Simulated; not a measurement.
**Single-point calculation, with input and output: SiClF$_{2}$**

- system: SiClF$_{2}$, multiplicity 2
- method: HF/def2-SVP, UHF

The geometry was optimised with B3LYP/def2-SVP.

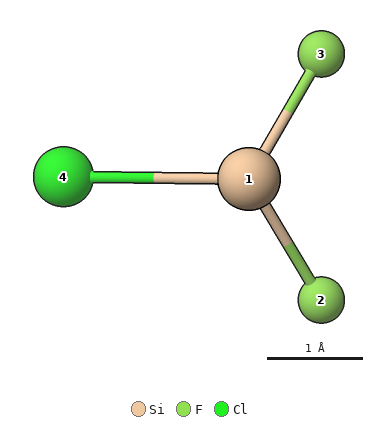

Fig. 1: The structure (ball-and-stick view, seen on its broad side; atoms are numbered from 1 in the order of the input). Bond lengths as drawn: Cl–Si 2.07 Å and F–Si 1.62 Å.

The input:
```yaml
crystal:
  periodic: [false, false, false]
  atoms:
    - {symbol: Si, position_ang: [0.077173, -0.105256, 0.057267]}
    - {symbol: F, position_ang: [-0.402424, -1.520791, -0.561089]}
    - {symbol: F, position_ang: [1.616219, 0.096850, -0.397271]}
    - {symbol: Cl, position_ang: [-1.067969, 1.406796, -0.762707]}
basis:
  gaussian: {orbitals: def2-SVP}
total_charge: 0
magnetization: {spin_polarized: true, initial_magnetization: 1}
hamiltonian: {xc: hf}
```

Run as:
```bash
dft run input.yaml --threads 1 --pin off --max-ram 3480MiB --events-out events.jsonl --progress --plain --runs-dir runs
```

Log:
```
Functional definition: HF
  name "HF"
  exchange = exact_x
  correlation = 0
581 factors; integrals over basis functions are off by at most 8.2e-4 eV
mean field evaluation 1: about -25767.5501 eV, gradient 2.4e1 eV
mean field evaluation 2: about -25767.5520 eV, gradient 2.4e1 eV
mean field evaluation 4: about -25770.1331 eV, gradient 2.0e0 eV
mean field evaluation 8: about -25770.1978 eV, gradient 2.2e-3 eV
mean field -25770.19784034 eV, -947.0373029652 hartree, gradient 2.5e-5 eV, S^2 0.753599; 0 other end points of the search recorded, 0 dependent functions left out
reference -25770.19784034 eV, -947.0373029652 hartree; 25, 24 occupied and 39, 40 virtual orbitals, 581 factors
Total energy: -25770.19784034 eV, -947.0373029652 hartree
```

Summary:

- outcome: converged
- total energy: −947.037303 hartree
- basis functions: 64
- ⟨S²⟩: 0.754
- SCF solution under orbital rotations: stable
- hardware: 1 thread of Arm Neoverse V1, 24 GiB of memory available, shared host
- wall time: 0.62 s
- peak memory: 0.12 GiB
